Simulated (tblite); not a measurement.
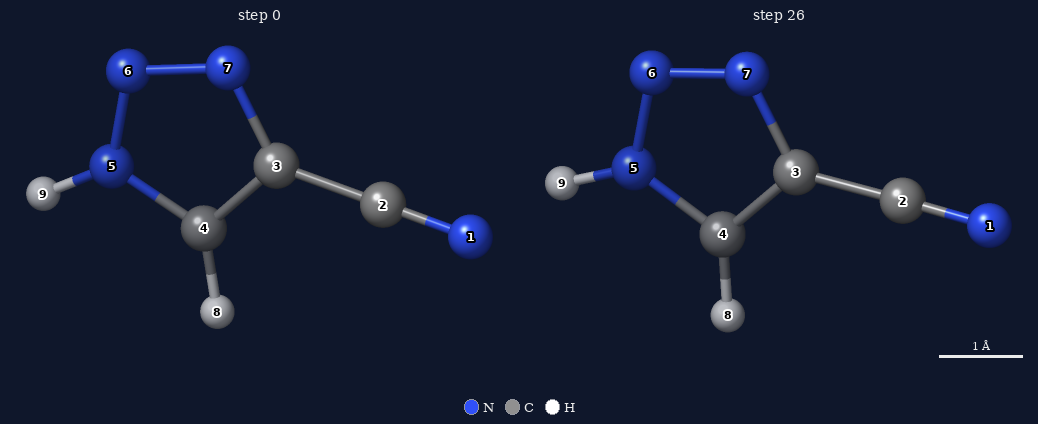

The structure of C₃H₂N₄ before (left) and after (right) a relaxation, at one scale.

Style: ball-and-stick. Shown at a tilt.

These are results of tblite 0.8.0, GFN2-xTB geometry optimisation, gas phase, not measurements. 

Describe what moved and what it gained.

N1 moves most after the best rigid fit: 0.15 Å. By element the largest moves are N 0.15 Å, H 0.14 Å, C 0.09 Å. Some distances before and after: N6–N7 1.334 → 1.265 Å, N5–H9 1.041 → 1.009 Å, N1–C2 1.170 → 1.145 Å, C4–H8 1.091 → 1.069 Å. Bond angles that change, for instance: N6–N5–H9 129.6° → 121.2°, C2–C3–C4 122.0° → 128.5°, C4–N5–H9 122.2° → 128.5°. Over 26 geometry steps the energy falls by 29.4 kJ/mol. The run took 0.08 s on 1 thread of Arm Neoverse V2 (shared host).
